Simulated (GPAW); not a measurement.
# Se K-edge XANES of InSe (R3m), part 2 of 3

How do site, polarisation and core hole shape the Se K edge of InSe (R3m)?

GPAW 26.7.0; X-ray absorption from dipole matrix elements to empty bands, plane-wave PAW LDA.

So far. Step 4 (Spectrum without a core hole, Se atom 4): Main maxima below 30 eV (height): 2.0 eV (1.47), 8.0 eV (1.32), 14.8 eV (0.95), 21.0 eV (0.92) and 27.0 eV (1.10). 

The database entry behind the starting cell differs from later determinations by our own check (c about 1.5 % long), so it need not match the best structure at ambient conditions.

## (5) Reference energy of the supercell

Level of this step: plane-wave PAW DFT, LDA, self-consistent field (GPAW).

The photon energy needs a difference of total energies, so the cell and mesh of the coming hole run are first run without a hole.

scf.py reads:

```python
import numpy as np
from ase import Atoms
from ase.parallel import parprint, paropen
from gpaw import GPAW, PW, FermiDirac, Mixer, MixerDif, setup_paths
from gpaw.test import gen
setup_paths.insert(0, '.')
gen('Se', name='nch1s', xcname='LDA', corehole=(1, 0, 0), write_xml=True)
from gpaw.mpi import world
world.barrier()

atoms = Atoms('In6Se6',
    cell=[[-6, -3.46410162, 0],
     [6, -3.46410162, 0],
     [2, 1.15470054, 8.44]],
    scaled_positions=[[0.8886, 0, 0.6658],
     [0.55526667, 0.33333333, 0.6658],
     [0.22193333, 0.66666667, 0.6658],
     [0, 0, 0],
     [0.66666667, 0.33333333, 0],
     [0.33333333, 0.66666667, 0],
     [0.1719, 0, 0.5157],
     [0.83856667, 0.33333333, 0.5157],
     [0.50523333, 0.66666667, 0.5157],
     [0.3835, 0, 0.1505],
     [0.05016667, 0.33333333, 0.1505],
     [0.71683333, 0.66666667, 0.1505]],
    pbc=True)
atoms.calc = calc = GPAW(legacy_gpaw=True, mode=PW(430, force_complex_dtype=True), xc='LDA', setups={6: 'nch1s'},
    kpts={'size': (3, 3, 2), 'gamma': True}, occupations=FermiDirac(0.02),
    charge=0, mixer=Mixer(0.1, 5, 50), maxiter=150,
    convergence={'density': 0.0001, 'eigenstates': 1e-6}, txt='scf.txt')
energy = atoms.get_potential_energy() + calc.get_reference_energy()
ef = calc.get_fermi_level()
out = dict(energy=energy, fermi=ef, forces=atoms.get_forces().tolist())
parprint(f'all-electron energy {energy:.4f} eV, Fermi level {ef:.4f} eV')
ev = np.array([[calc.get_eigenvalues(k, s) for k in range(len(calc.get_ibz_k_points()))] for s in range(calc.get_number_of_spins())])
out['homo'], out['lumo'], out['counts'] = ev[ev < ef].max(), ev[ev > ef].min(), sorted(set((ev < ef).sum((0, 2)).tolist()))
out['filled'] = (ev[:, 0] < ef).sum(1).tolist()
import json
with paropen('out.json', 'w') as f:
    json.dump(out, f)
```

The run is started by

```bash
> OMP_NUM_THREADS=1 mpirun -n 4 gpaw python scf.py
```

Numbers of over 12 decimals in the logs are rounded to 6 here.

Output:

```text
Input parameters:
  convergence: {density: 0.0001,
                eigenstates: 1e-06}
  kpts: {gamma: True,
         size: (3, 3, 2)}
  maxiter: 150
  mixer: {backend: pulay,
          beta: 0.1,
          method: separate,
          nmaxold: 5,
          weight: 50}
  mode: {ecut: 430.0,
         force_complex_dtype: True,
         name: pw}
  occupations: {fixmagmom: False,
                name: fermi-dirac,
[...]
4s(2) :    -0.642093     1.095786
*s    :     0.357907
4p(4) :    -0.244602     1.027373
*p    :     0.755398
*d    :     0.000000
--------------------------------

Diagonalizing with gridspacing h=0.050

state   all-electron     PAW
-------------------------------
4s:      -0.642093    -0.642657
4p:      -0.244602    -0.244988
*d:                    0.040490
*f:                    0.073581
-------------------------------
all-electron energy -1355159.5556 eV, Fermi level 4.4914 eV
[key lines of the parts left out:]
Converged after 14 iterations.
Dipole moment: (4.489410, 2.591962, -3.369238) |e|*Ang
Free energy:    -50.771331
Fermi level: 4.49138
```

It took 41 s on 4 MPI ranks of Arm Neoverse V1, shared host; peak memory 0.26 GiB.

Reference energy: -1355159.556 eV with the cores included.

## (6) Spectrum with FCH, Se atom 3

The holes are 6.9 Å apart. In GPAW the data set carries the hole's charge, so charge=0 means a charged cell and charge=-1 a neutral one. The excited electron is left out and a uniform background balances the charge. After the field has converged, empty bands are computed with the density fixed and the dipole matrix elements are summed.

xas.py reads:

```python
import numpy as np
from ase import Atoms
from ase.parallel import parprint, paropen
from gpaw import GPAW, PW, FermiDirac, Mixer, MixerDif, setup_paths
from gpaw.test import gen
setup_paths.insert(0, '.')
gen('Se', name='fch1s', xcname='LDA', corehole=(1, 0, 1), write_xml=True)
from gpaw.mpi import world
world.barrier()

atoms = Atoms('In6Se6',
    cell=[[-6, -3.46410162, 0],
     [6, -3.46410162, 0],
     [2, 1.15470054, 8.44]],
    scaled_positions=[[0.8886, 0, 0.6658],
     [0.55526667, 0.33333333, 0.6658],
     [0.22193333, 0.66666667, 0.6658],
     [0, 0, 0],
     [0.66666667, 0.33333333, 0],
     [0.33333333, 0.66666667, 0],
     [0.1719, 0, 0.5157],
     [0.83856667, 0.33333333, 0.5157],
     [0.50523333, 0.66666667, 0.5157],
     [0.3835, 0, 0.1505],
     [0.05016667, 0.33333333, 0.1505],
     [0.71683333, 0.66666667, 0.1505]],
    pbc=True)
atoms.calc = calc = GPAW(legacy_gpaw=True, mode=PW(430, force_complex_dtype=True), xc='LDA', setups={6: 'fch1s'},
    kpts={'size': (3, 3, 2), 'gamma': True}, occupations=FermiDirac(0.02),
    charge=0, mixer=Mixer(0.1, 5, 50), maxiter=150,
    convergence={'density': 0.0001, 'eigenstates': 1e-6}, txt='scf.txt')
energy = atoms.get_potential_energy() + calc.get_reference_energy()
ef = calc.get_fermi_level()
out = dict(energy=energy, fermi=ef, forces=atoms.get_forces().tolist())
parprint(f'all-electron energy {energy:.4f} eV, Fermi level {ef:.4f} eV')
ev = np.array([[calc.get_eigenvalues(k, s) for k in range(len(calc.get_ibz_k_points()))] for s in range(calc.get_number_of_spins())])
out['homo'], out['lumo'], out['counts'] = ev[ev < ef].max(), ev[ev > ef].min(), sorted(set((ev < ef).sum((0, 2)).tolist()))
out['filled'] = (ev[:, 0] < ef).sum(1).tolist()

from ase.units import Ha
from gpaw.xas import dipole_matrix_elements
nb = int(calc.get_number_of_electrons() / 2) + 211
top, nb = nb, nb + 8 + nb // 12
nscf = calc.fixed_density(kpts={'size': (3, 3, 2), 'gamma': True}, nbands=nb,
    convergence={'bands': top, 'eigenstates': 1e-5}, maxiter=60, txt='nscf.txt')
cell = atoms.cell.array
ops = [cell.T @ U.T @ np.linalg.inv(cell.T) for U in nscf.wfs.kd.symmetry.op_scc]
filled = [57]  # bands filled in the ground state, by spin
E = np.arange(-6, 34, 0.1)
fwhm = np.interp(E, [4, 25], [2.33, 3.5])
Y, X, zero, highest = 0, 0, 1e9, 1e9
for spin in range(nscf.get_number_of_spins()):
    wfs = nscf.wfs
    A = dipole_matrix_elements(wfs.setups[6])
    eps = np.zeros((wfs.kd.nibzkpts, nb))
    d = np.zeros((3, A.shape[1], wfs.kd.nibzkpts, nb), complex)
    for kpt in wfs.kpt_u:
        if kpt.s == spin and 6 in kpt.P_ani:
            eps[kpt.k] = kpt.eps_n * Ha
            d[:, :, kpt.k] = (kpt.weight * wfs.nspins / 2) ** 0.5 * np.inner(A, kpt.P_ani[6])
    world.sum(eps)
    world.sum(d)
    T = np.einsum('amkn,bmkn->abkn', d, d.conj()).real
    T = sum(np.einsum('ai,ijkn,bj->abkn', R, T, R) for R in ops) / len(ops)
    empty = np.ones_like(eps, bool) & (np.arange(nb) >= filled[spin])
    zero, highest = min(zero, eps[empty].min()), min(highest, eps[:, top - 1].min())
    lines = [(eps, T, empty)] if spin == 0 else lines + [(eps, T, empty)]
for eps, T, empty in lines:
    f = np.einsum('aakn->akn', T).reshape(3, -1)
    x = eps.ravel() - zero
    w = np.interp(x, E, fwhm) / 2.35482
    g = np.exp(-0.5 * ((E[:, None] - x) / w) ** 2) / (w * (2 * np.pi) ** 0.5)
    Y = Y + (f * empty.ravel()) @ g.T
    X = X + (f * ~empty.ravel()) @ g.T
out.update(E=E.round(2).tolist(), xas=Y.tolist(), xes=X.tolist(), zero=zero, valid=highest - zero, nk=len(eps), nb=nb)
for i in range(0, len(E), 10):
    parprint(f'{E[i]:7.2f}', *(f'{v:10.3e}' for v in Y[:, i]))
import json
with paropen('out.json', 'w') as f:
    json.dump(out, f)
```

The run is started by

```bash
> OMP_NUM_THREADS=1 mpirun -n 4 gpaw python xas.py
```

Output:

```text
Input parameters:
  convergence: {density: 0.0001,
                eigenstates: 1e-06}
  kpts: {gamma: True,
         size: (3, 3, 2)}
  maxiter: 150
  mixer: {backend: pulay,
          beta: 0.1,
          method: separate,
          nmaxold: 5,
          weight: 50}
  mode: {ecut: 430.0,
         force_complex_dtype: True,
         name: pw}
  occupations: {fixmagmom: False,
                name: fermi-dirac,
                width: 0.02}
  setups: {6: fch1s}

Initialize ...

[... PAW data sets ...]

Reference energy: -1342427.601822  # eV

Spin-paired calculation

[... convergence settings ...]
Symmetries present (total): 1
  [... symmetry matrices ...]

18 k-points: 3 x 3 x 2 Monkhorst-Pack grid + [0.000000,0.000000,1/4]
10 k-points in the irreducible part of the Brillouin zone
       k-points in crystal coordinates                weights
   0:     0.00000000    0.00000000    0.00000000          1/18
   1:     0.00000000    0.00000000    0.50000000          1/18
   2:     0.00000000    0.33333333    0.00000000          2/18
   3:     0.00000000    0.33333333    0.50000000          2/18
   4:     0.33333333   -0.33333333    0.00000000          2/18
   5:     0.33333333   -0.33333333    0.50000000          2/18
   6:     0.33333333    0.00000000    0.00000000          2/18
   7:     0.33333333    0.00000000    0.50000000          2/18
   8:     0.33333333    0.33333333    0.00000000          2/18
   9:     0.33333333    0.33333333    0.50000000          2/18

Wave functions: Plane wave expansion
  Cutoff energy: 430.000 eV
  Number of coefficients (min, max): 7091, 7118
  Pulay-stress correction: 0.000000 eV/Ang^3 (de/decut=0.000000)
  Using FFTW library
  Wavefunction extrapolation:
    Improved wavefunction reuse through dual PAW basis

Occupation numbers: Fermi-Dirac:
  width: 0.0200  # eV

Eigensolver
   Davidson(niter=2)

Densities:
  Coarse grid: 35*35*42 grid
  Fine grid: 70*70*84 grid
  Total Charge: 1.000000

Density mixing:
  Method: separate
  Backend: pulay
  Linear mixing parameter: 0.1
  old densities: 5
  Width of damping distribution: 1.1
  Damping of long wavelength oscillations: 50

[... Hamiltonian set-up ...]
Number of atoms: 12
Number of atomic orbitals: 78
Number of bands in calculation: 73
Number of valence electrons: 114
Bands to converge: occupied

... initialized

Initializing position-dependent things.

Density initialized from atomic densities
Creating initial wave functions:
  73 bands from LCAO basis set

        In        Ine       In

            Se        Se

              Se        Se
                   In
                 Se
            In        In

Atomic positions and initial magnetic moments

Positions:
   0 In    -4.000000   -2.309401    5.619352    ( 0.0000,  0.0000,  0.0000)
   1 In    -0.000000   -2.309401    5.619352    ( 0.0000,  0.0000,  0.0000)
   2 In     4.000000   -2.309401    5.619352    ( 0.0000,  0.0000,  0.0000)
   3 In     0.000000    0.000000    0.000000    ( 0.0000,  0.0000,  0.0000)
   4 In    -2.000000   -3.464102    0.000000    ( 0.0000,  0.0000,  0.0000)
   5 In     2.000000   -3.464102    0.000000    ( 0.0000,  0.0000,  0.0000)
   6 Se     0.000000    0.000000    4.352508    ( 0.0000,  0.0000,  0.0000)
   7 Se    -2.000000   -3.464102    4.352508    ( 0.0000,  0.0000,  0.0000)
   8 Se     2.000000   -3.464102    4.352508    ( 0.0000,  0.0000,  0.0000)
   9 Se    -2.000000   -1.154701    1.270220    ( 0.0000,  0.0000,  0.0000)
  10 Se     2.000000   -1.154701    1.270220    ( 0.0000,  0.0000,  0.0000)
  11 Se     0.000000   -4.618802    1.270220    ( 0.0000,  0.0000,  0.0000)

Unit cell:
           periodic     x           y           z      points  spacing
  1. axis:    yes   -6.000000   -3.464102    0.000000    35     0.1668
  2. axis:    yes    6.000000   -3.464102    0.000000    35     0.1714
  3. axis:    yes    2.000000    1.154701    8.440000    42     0.2010

  Lengths:   6.928203   6.928203   8.750253
  Angles:   82.417019 105.303021 120.000000

Effective grid spacing dv^(1/3) = 0.1896

iter:   1   -70.636993
iter:   2   -68.157721   -1.63  -1.18
iter:   3   -66.184892   -1.55  -1.28
iter:   4   -65.888379   -2.26  -1.45
iter:   5   -65.843598   -2.46  -1.63
iter:   6   -65.804655   -2.98  -1.91
iter:   7   -65.797949c  -3.66  -2.48
iter:   8   -65.793125c  -3.96  -2.63
iter:   9   -65.792855c  -4.63  -3.00
iter:  10   -65.792648c  -5.01  -3.13
iter:  11   -65.792625c  -5.52  -3.42
iter:  12   -65.792602c  -6.04c -3.46
iter:  13   -65.792615c  -6.14c -3.63
iter:  14   -65.792606c  -6.57c -3.97
iter:  15   -65.792604c  -7.36c -4.20c

Converged after 15 iterations.

Dipole moment: (4.695621, 2.711018, -3.189382) |e|*Ang

Energy contributions relative to reference atoms: (reference = -1342427.601822)

Kinetic:        +97.519838
Potential:     -109.248039
External:        +0.000000
XC:             -55.074718
Entropy (-ST):   -0.000003
Local:           +1.010317
SIC:             +0.000000
--------------------------
Free energy:    -65.792606
Extrapolated:   -65.792604

Showing only first 2 kpts
 Kpt  Band  Eigenvalues  Occupancy
  0    55      3.37494    2.00000
  0    56      3.37497    2.00000
  0    57      5.58719    0.00000
  0    58      6.02208    0.00000

  1    55      3.39222    2.00000
  1    56      4.12844    1.99986
  1    57      4.50985    0.00014
[...]
Fermi level: 4.31915

Gap: 0.381 eV
Transition (v -> c):
  (s=0, k=1, n=56, [0.00, 0.00, 0.50]) -> (s=0, k=1, n=57, [0.00, 0.00, 0.50])
No difference between direct/indirect transitions

Forces in eV/Ang:
  0 In    0.78655    0.45411    0.73451
  1 In    0.00203   -0.90986    0.72734
  2 In   -0.78695    0.45668    0.72734
  3 In   -0.14191   -0.08193    0.04383
  4 In   -0.00031    0.16552    0.08832
  5 In    0.14319   -0.08303    0.08832
  6 Se   -0.00570   -0.00329   -0.91799
  7 Se    0.00706   -0.00609   -0.21773
  8 Se   -0.00175    0.00916   -0.21773
  9 Se   -0.00629   -0.00363   -0.24201
 10 Se    0.00620   -0.00644   -0.39311
 11 Se   -0.00248    0.00859   -0.39311
Scalar-relativistic atomic LDA calculation for Se (Selenium, Z=34)
Core hole in 1s state (1s occupation: 1.0)
600 radial gridpoints.
|------------------------------------------------|
|------------------------------------------------|
[... the atom generator's iteration count ...]

Energy contributions:
-------------------------
Kinetic:    +1992.176532
XC:           -74.936171
Potential:  -3877.301897
-------------------------
Total:      -1960.061536

state      eigenvalue         ekin         rmax
-----------------------------------------------
1s^1.0 :  -473.814066   594.491378        0.029
2s^2.0 :   -62.777713   119.273514        0.162
2p^6.0 :   -56.419235   117.661311        0.128
3s^2.0 :    -8.945456    28.579454        0.490
3p^6.0 :    -6.765340    26.386029        0.482
3d^10.0:    -2.900021    21.587394        0.429
4s^2.0 :    -1.105925     4.504829        1.414
4p^4.0 :    -0.649487     3.202895        1.619
-----------------------------------------------
(units: Bohr and Hartree)

Generating PAW setup
Kinetic energy of the core from tauc = 1992.701229521997
Cutoffs:
rc(s)=1.600
rc(p)=1.900
rc(d)=1.600
rc(vbar)=1.440
rc(comp)=1.600
rc(nct)=1.900

Kinetic energy of the core states: 1970.355293
Charge: 1.0
Core electrons: 27.0
Valence electrons: 6.0
Pseudo-core charge: 0.688517
Shape function alpha=3.906
Pseudo-electron charge 7.123653
state    eigenvalue         norm
--------------------------------
4s(2) :    -1.105925     1.147115
*s    :    -0.105925
4p(4) :    -0.649487     1.035227
*p    :     0.350513
*d    :     0.000000
--------------------------------

Diagonalizing with gridspacing h=0.050

state   all-electron     PAW
-------------------------------
4s:      -1.105925    -1.106630
4p:      -0.649487    -0.650084
*d:                   -0.134651
*f:                   -0.017877
-------------------------------
all-electron energy -1342493.3944 eV, Fermi level 4.3192 eV
[...]
31.00  9.486e-08  9.476e-08  9.462e-08
  32.00  1.005e-07  9.938e-08  9.595e-08
  33.00  9.951e-08  9.844e-08  9.611e-08
```

Elapsed: 4.4 min, on 4 MPI ranks; peak memory 0.43 GiB; 17 min of CPU time.

The Se K spectrum, Se atom 3, full core hole (charged cell) (energy from the lowest empty level; intensity scaled to a mean of 1 over the first 20 eV; polarised curves are means over the symmetry-equivalent atoms):

| E (eV) | isotropic | ε ⊥ c | ε ∥ c |
| --- | --- | --- | --- |
| -2.0 | 0.00 | 0.00 | 0.01 |
| -0.5 | 0.20 | 0.18 | 0.24 |
| 1.0 | 1.23 | 1.24 | 1.21 |
| 2.5 | 1.38 | 1.53 | 1.06 |
| 4.0 | 1.15 | 1.40 | 0.66 |
| 5.5 | 0.89 | 1.04 | 0.58 |
| 7.0 | 1.15 | 1.17 | 1.11 |
| 8.5 | 1.26 | 1.19 | 1.41 |
| 10.0 | 0.94 | 0.87 | 1.07 |
| 11.5 | 0.68 | 0.63 | 0.79 |
| 13.0 | 0.74 | 0.75 | 0.71 |
| 14.5 | 0.83 | 0.83 | 0.85 |
| 16.0 | 0.92 | 0.86 | 1.03 |
| 17.5 | 0.95 | 0.89 | 1.05 |
| 19.0 | 0.98 | 0.97 | 1.02 |
| 20.5 | 0.96 | 0.97 | 0.95 |
| 22.0 | 0.92 | 0.95 | 0.88 |
| 23.5 | 1.03 | 1.08 | 0.92 |
| 25.0 | 1.10 | 1.18 | 0.94 |
| 26.5 | 1.10 | 1.16 | 0.97 |
| 28.0 | 1.04 | 1.02 | 1.08 |
| 29.5 | 1.02 | 0.97 | 1.12 |
| 31.0 | 1.09 | 1.09 | 1.09 |

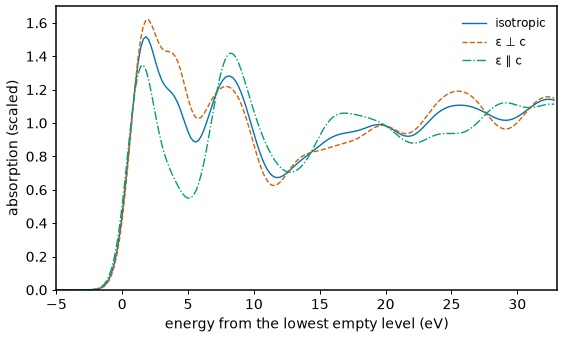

The Se K edge, Se atom 3, full core hole (charged cell): main maxima at 1.8, 8.0 and 25.6 eV.

Main maxima below 30 eV (height): 1.8 eV (1.52), 8.0 eV (1.28), 19.6 eV (0.99) and 25.6 eV (1.11). 

## (7) Spectrum with FCH, Se atom 4

The holes are 6.9 Å apart. The excited electron is left out and a uniform background balances the charge. After the field has converged, empty bands are computed with the density fixed and the dipole matrix elements are summed.

xas.py: that of step 6 with these lines changed.

```diff
@@ -27,3 +27,3 @@
     pbc=True)
-atoms.calc = calc = GPAW(legacy_gpaw=True, mode=PW(430, force_complex_dtype=True), xc='LDA', setups={6: 'fch1s'},
+atoms.calc = calc = GPAW(legacy_gpaw=True, mode=PW(430, force_complex_dtype=True), xc='LDA', setups={9: 'fch1s'},
     kpts={'size': (3, 3, 2), 'gamma': True}, occupations=FermiDirac(0.02),
@@ -53,3 +53,3 @@
     wfs = nscf.wfs
-    A = dipole_matrix_elements(wfs.setups[6])
+    A = dipole_matrix_elements(wfs.setups[9])
     eps = np.zeros((wfs.kd.nibzkpts, nb))
@@ -57,5 +57,5 @@
     for kpt in wfs.kpt_u:
-        if kpt.s == spin and 6 in kpt.P_ani:
+        if kpt.s == spin and 9 in kpt.P_ani:
             eps[kpt.k] = kpt.eps_n * Ha
-            d[:, :, kpt.k] = (kpt.weight * wfs.nspins / 2) ** 0.5 * np.inner(A, kpt.P_ani[6])
+            d[:, :, kpt.k] = (kpt.weight * wfs.nspins / 2) ** 0.5 * np.inner(A, kpt.P_ani[9])
     world.sum(eps)
```

Output:

```text
Input parameters:
  convergence: {density: 0.0001,
                eigenstates: 1e-06}
  kpts: {gamma: True,
         size: (3, 3, 2)}
  maxiter: 150
  mixer: {backend: pulay,
          beta: 0.1,
          method: separate,
          nmaxold: 5,
          weight: 50}
  mode: {ecut: 430.0,
         force_complex_dtype: True,
         name: pw}
  occupations: {fixmagmom: False,
                name: fermi-dirac,
[...]
*p    :     0.350513
*d    :     0.000000
--------------------------------

Diagonalizing with gridspacing h=0.050

state   all-electron     PAW
-------------------------------
4s:      -1.105925    -1.106630
4p:      -0.649487    -0.650084
*d:                   -0.134651
*f:                   -0.017877
-------------------------------
all-electron energy -1342493.3970 eV, Fermi level 4.3138 eV
[...]
32.00  9.832e-08  9.734e-08  1.102e-07
  33.00  1.002e-07  9.957e-08  1.075e-07
[key lines of the parts left out:]
Converged after 15 iterations.
Dipole moment: (4.480101, 2.586588, -3.779986) |e|*Ang
Free energy:    -65.795212
Fermi level: 4.31378
```

Run time: 4.4 min. Hardware: 4 MPI ranks; peak memory 0.43 GiB; 17 min of CPU time.

The Se K spectrum, Se atom 4, full core hole (charged cell) (energy from the lowest empty level; intensity scaled to a mean of 1 over the first 20 eV; polarised curves are means over the symmetry-equivalent atoms):

| E (eV) | isotropic | ε ⊥ c | ε ∥ c |
| --- | --- | --- | --- |
| -2.0 | 0.00 | 0.00 | 0.00 |
| -0.5 | 0.18 | 0.16 | 0.21 |
| 1.0 | 1.19 | 1.19 | 1.19 |
| 2.5 | 1.40 | 1.54 | 1.11 |
| 4.0 | 1.16 | 1.39 | 0.70 |
| 5.5 | 0.92 | 1.07 | 0.61 |
| 7.0 | 1.16 | 1.23 | 1.01 |
| 8.5 | 1.17 | 1.12 | 1.28 |
| 10.0 | 0.94 | 0.84 | 1.13 |
| 11.5 | 0.71 | 0.64 | 0.86 |
| 13.0 | 0.75 | 0.75 | 0.75 |
| 14.5 | 0.88 | 0.87 | 0.90 |
| 16.0 | 0.96 | 0.90 | 1.07 |
| 17.5 | 0.94 | 0.90 | 1.02 |
| 19.0 | 0.92 | 0.91 | 0.95 |
| 20.5 | 0.89 | 0.91 | 0.86 |
| 22.0 | 0.93 | 0.96 | 0.87 |
| 23.5 | 1.09 | 1.14 | 1.00 |
| 25.0 | 1.15 | 1.22 | 1.02 |
| 26.5 | 1.10 | 1.16 | 0.98 |
| 28.0 | 1.01 | 1.02 | 0.99 |
| 29.5 | 0.99 | 0.95 | 1.07 |
| 31.0 | 1.11 | 1.05 | 1.21 |

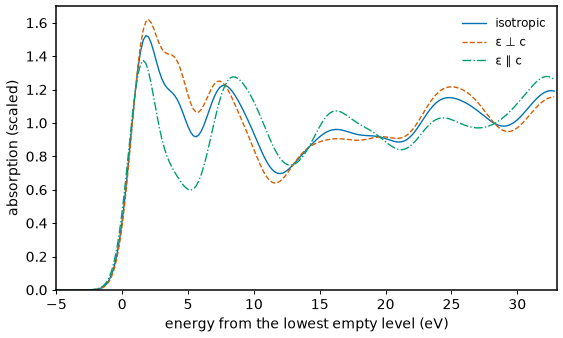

The Se K edge, Se atom 4, full core hole (charged cell): main maxima at 1.8, 7.8 and 24.8 eV.

Main maxima below 30 eV (height): 1.8 eV (1.52), 7.8 eV (1.23), 16.2 eV (0.96) and 24.8 eV (1.15). 

(Continued in part 3 of 3.)

[Banner, clock and machine lines of the logs are left out without a mark of their own.]

[Logs are printed without paths, hosts, clocks, repeated set-up lines and the standing remarks that a program may print on its own settings, such as how far it seeks lower states.]

[Hosts, paths, dates, database ids (printed as entryN), source tags and the programs' standing remarks are cut or masked in the printed files.]

[Lists of maxima count a maximum above −3 eV only where it reaches 4 % of the highest in the window and stands out from its surroundings by 2 % of it (1.5 % where it reaches 55 %); shoulders and weaker maxima are passed over, and of the rest the first, up to two pre-edge ones and the few strongest are named.]
